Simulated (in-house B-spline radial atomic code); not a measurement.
# Lu¹⁶⁺: excited configurations in jj coupling

Aim: the energies of several excited configurations of Lu¹⁶⁺ above a reference configuration, each from its own self-consistent run.

The numbers are computed with in-house B-spline radial atomic code version 1 (Dirac-Hartree-Fock, average of configuration, Fermi nucleus, basis-set limit), except any that are marked as measured or tabulated.

## Step 1: What is computed

* element: lutetium (Z = 71)
* charge: +16
* electrons: 55
* configuration: 1s2 2s2 2p6 3s2 3p6 3d10 4s2 4p6 4d10 4f-6 4f+3
* Hamiltonian: Dirac-Coulomb
* nucleus: Fermi, rms radius 5.370 fm

In configurations, a minus sign after the shell means j = l − 1/2 and a plus sign j = l + 1/2; the count of electrons follows.

Settings of the run:

```ini
Z = 71
electrons = 55.0
configuration = 1s2 2s2 2p6 3s2 3p6 3d10 4s2 4p6 4d10 4f-6 4f+3
hamiltonian = dirac
method = hf
spin_polarised = False
nucleus = fermi
rms_radius = 5.37
mass_number = 175
atomic_mass = 174.940777211
speed_of_light = 137.035999084
```

This reference run was done before. Its total energy is -14483.862974 hartree, and its levels are (the highest eight at most):

```
orbital  occupation  energy (eV)  <r> (bohr)
  3d5/2           6     -2003.00      0.1938
  4s1/2           2      -895.65      0.4728
  4p1/2           2      -802.49      0.4783
  4p3/2           4      -740.47      0.5061
  4d3/2           4      -587.54      0.5189
  4d5/2           6      -567.78      0.5294
  4f5/2           6      -377.88      0.5547
  4f7/2           3      -373.05      0.5612
```

## Step 2: Run with 1s2 2s2 2p6 3s2 3p6 3d10 4s2 4p6 4d-4 4d+5 4f-5 4f+4 6p+1

Settings: those of step 1 with these lines changed.

```diff
@@ -2,3 +2,3 @@
 electrons = 55.0
-configuration = 1s2 2s2 2p6 3s2 3p6 3d10 4s2 4p6 4d10 4f-6 4f+3
+configuration = 1s2 2s2 2p6 3s2 3p6 3d10 4s2 4p6 4d-4 4d+5 4f-5 4f+4 6p+1
 hamiltonian = dirac
```

The program writes no log. Results of the run, from its result record (rounded, main fields):

```text
{
  "status": "converged",
  "iterations": 10,
  "energy [hartree]": {"total": -14469.9295846, "kinetic": 16130.5285233, "nuclear": -35184.6047114, "coulomb": 4861.83156817, "exact_exchange": -277.684964658},
  "breit [hartree]": {"gaunt": 16.58329, "retardation": -1.751322, "frequency_dependence": -0.2694586},
  "qed [hartree]": {"self_energy": 11.94862, "uehling": -2.142823, "wichmann_kroll": 0.07988751},
  "recoil [hartree]": 0.02850876,
  "total_with_corrections [hartree]": -14445.4528814,
  "orbitals [hartree, bohr; first row names the columns]": [
    ["name", "occ", "eps", "<r>"],
    ["1s1/2", 2.0, -2356.1581, 0.019319],
    ["2s1/2", 2.0, -418.12426, 0.081178],
    ["2p1/2", 2.0, -398.89547, 0.067483],
    ["2p3/2", 4.0, -357.70961, 0.075049],
    ["3s1/2", 2.0, -108.19087, 0.21146],
    ["3p1/2", 2.0, -99.740909, 0.20169],
    ["3p3/2", 4.0, -90.75568, 0.21552],
    ["3d3/2", 4.0, -76.651228, 0.18967],
    ["3d5/2", 6.0, -74.612013, 0.19405],
    ["4s1/2", 2.0, -33.704263, 0.47096],
    ["4p1/2", 2.0, -30.264494, 0.47614],
    ["4p3/2", 4.0, -27.95133, 0.50349],
    ["4d3/2", 4.0, -22.297887, 0.51489],
    ["4d5/2", 5.0, -21.702207, 0.52447],
    ["4f5/2", 5.0, -14.637029, 0.54401],
    ["4f7/2", 4.0, -14.443705, 0.54988],
    ["6p3/2", 1.0, -7.020137, 1.7895]
  ],
  "sum_r [bohr^k]": {"-1": 495.5809, "1": 19.54677, "2": 12.583},
  "energy_minus_base [hartree]": 13.9333891,
  "energy_minus_base_with_corrections [hartree]": 13.9241111
}
```

Wall time 1.4 s (1 thread, shared host).

energy_minus_base is the energy less that of the reference run.

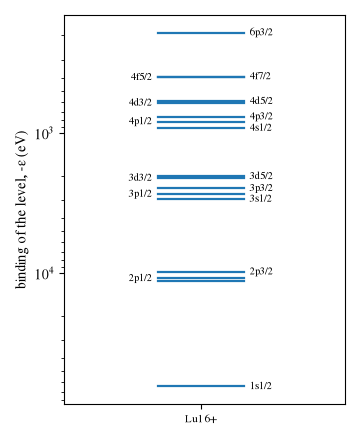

Orbital energies of this run on a logarithmic scale.

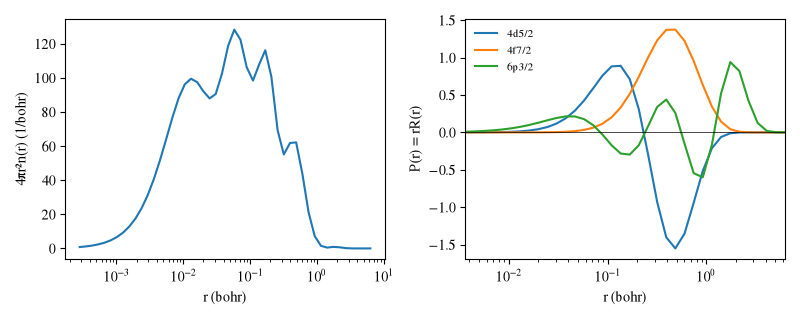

Radial density (left) and the radial functions of 4d5/2, 4f7/2, 6p3/2 (right).

On the record's full grid the radial density has clear maxima near r = 0.013, 0.058, 0.17, 0.49, 1.8 bohr.

## Step 3: 1s2 2s2 2p6 3s2 3p6 3d10 4s2 4p6 4d10 4f-4 4f+5

Settings: those of step 2 with these lines changed.

```diff
@@ -2,3 +2,3 @@
 electrons = 55.0
-configuration = 1s2 2s2 2p6 3s2 3p6 3d10 4s2 4p6 4d-4 4d+5 4f-5 4f+4 6p+1
+configuration = 1s2 2s2 2p6 3s2 3p6 3d10 4s2 4p6 4d10 4f-4 4f+5
 hamiltonian = dirac
```

Main fields:

```text
{
  "status": "converged",
  "iterations": 10,
  "energy [hartree]": {"total": -14483.6121321, "kinetic": 16143.5369033, "nuclear": -35258.7579409, "coulomb": 4911.95774052, "exact_exchange": -280.34883502},
  "breit [hartree]": {"gaunt": 16.58634, "retardation": -1.752723, "frequency_dependence": -0.2691746},
  "qed [hartree]": {"self_energy": 11.94763, "uehling": -2.142622, "wichmann_kroll": 0.07987987},
  "recoil [hartree]": 0.02849751,
  "total_with_corrections [hartree]": -14459.1342986,
  "orbitals [hartree, bohr; first row names the columns]": [
    ["name", "occ", "eps", "<r>"],
    ["1s1/2", 2.0, -2355.0971, 0.019319],
    ["2s1/2", 2.0, -417.06742, 0.081183],
    ["2p1/2", 2.0, -397.8208, 0.067486],
    ["2p3/2", 4.0, -356.65867, 0.075057],
    ["3s1/2", 2.0, -107.23202, 0.21154],
    ["3p1/2", 2.0, -98.749019, 0.20173],
    ["3p3/2", 4.0, -89.812658, 0.21567],
    ["3d3/2", 4.0, -75.623892, 0.18968],
    ["3d5/2", 6.0, -73.687599, 0.19398],
    ["4s1/2", 2.0, -32.926743, 0.47268],
    ["4p1/2", 2.0, -29.408587, 0.47826],
    ["4p3/2", 4.0, -27.267978, 0.50597],
    ["4d3/2", 4.0, -21.422352, 0.51932],
    ["4d5/2", 6.0, -20.994479, 0.52885],
    ["4f5/2", 4.0, -13.841805, 0.55523],
    ["4f7/2", 5.0, -13.7596, 0.56017]
  ],
  "sum_r [bohr^k]": {"-1": 496.6254, "1": 18.44592, "2": 9.556031},
  "energy_minus_base [hartree]": 0.250841719,
  "energy_minus_base_with_corrections [hartree]": 0.242693834
}
```

Run time: 0.89 s. Hardware: 1 thread, shared host.

## Step 4: Run with 1s2 2s2 2p6 3s2 3p6 3d10 4s2 4p6 4d10 4f-2 4f+7

Settings: those of step 3 with these lines changed.

```diff
@@ -2,3 +2,3 @@
 electrons = 55.0
-configuration = 1s2 2s2 2p6 3s2 3p6 3d10 4s2 4p6 4d10 4f-4 4f+5
+configuration = 1s2 2s2 2p6 3s2 3p6 3d10 4s2 4p6 4d10 4f-2 4f+7
 hamiltonian = dirac
```

Main fields:

```text
{
  "status": "converged",
  "iterations": 10,
  "energy [hartree]": {"total": -14483.547209, "kinetic": 16143.2075564, "nuclear": -35257.7005361, "coulomb": 4912.29629124, "exact_exchange": -281.350520427},
  "breit [hartree]": {"gaunt": 16.58109, "retardation": -1.75275, "frequency_dependence": -0.2692188},
  "qed [hartree]": {"self_energy": 11.94825, "uehling": -2.14263, "wichmann_kroll": 0.07988015},
  "recoil [hartree]": 0.02849839,
  "total_with_corrections [hartree]": -14459.0740898,
  "orbitals [hartree, bohr; first row names the columns]": [
    ["name", "occ", "eps", "<r>"],
    ["1s1/2", 2.0, -2355.1124, 0.019319],
    ["2s1/2", 2.0, -417.08425, 0.081183],
    ["2p1/2", 2.0, -397.83633, 0.067485],
    ["2p3/2", 4.0, -356.67621, 0.075058],
    ["3s1/2", 2.0, -107.24702, 0.21153],
    ["3p1/2", 2.0, -98.719279, 0.20164],
    ["3p3/2", 4.0, -89.853161, 0.21571],
    ["3d3/2", 4.0, -75.560516, 0.18947],
    ["3d5/2", 6.0, -73.757762, 0.19412],
    ["4s1/2", 2.0, -32.933156, 0.47264],
    ["4p1/2", 2.0, -29.320288, 0.47824],
    ["4p3/2", 4.0, -27.318801, 0.50586],
    ["4d3/2", 4.0, -21.247602, 0.51974],
    ["4d5/2", 6.0, -21.118115, 0.52837],
    ["4f5/2", 2.0, -13.791717, 0.5559],
    ["4f7/2", 7.0, -13.804576, 0.55931]
  ],
  "sum_r [bohr^k]": {"-1": 496.6105, "1": 18.44929, "2": 9.559775},
  "energy_minus_base [hartree]": 0.315764809,
  "energy_minus_base_with_corrections [hartree]": 0.302902653
}
```

It took 0.88 s on 1 thread, shared host.

## Step 5: All configurations in order

| net move | configuration | energy above the reference (eV) | with Breit, QED, recoil (eV) | largest <r> (bohr) |
| --- | --- | --- | --- | --- |
| 2×4f5/2 → 2×4f7/2 | 1s2 2s2 2p6 3s2 3p6 3d10 4s2 4p6 4d10 4f-4 4f+5 | 6.826 | 6.604 | 0.560 |
| 4×4f5/2 → 4×4f7/2 | 1s2 2s2 2p6 3s2 3p6 3d10 4s2 4p6 4d10 4f-2 4f+7 | 8.592 | 8.242 | 0.559 |
| 4d5/2, 4f5/2 → 4f7/2, 6p3/2 | 1s2 2s2 2p6 3s2 3p6 3d10 4s2 4p6 4d-4 4d+5 4f-5 4f+4 6p+1 | 379.15 | 378.89 | 1.79 |

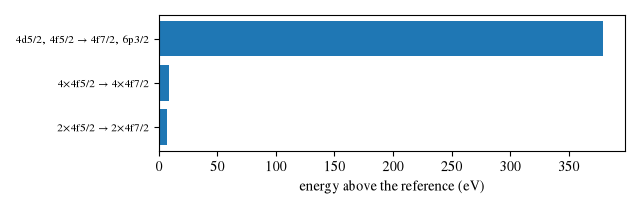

The configurations in order of energy, labelled by the net move of electrons.

**Reading.** The lowest of them is 2×4f5/2 → 2×4f7/2 at 6.826 eV and the highest 4d5/2, 4f5/2 → 4f7/2, 6p3/2 at 379.15 eV. These are averages over configurations, without correlation, not spectroscopic levels.
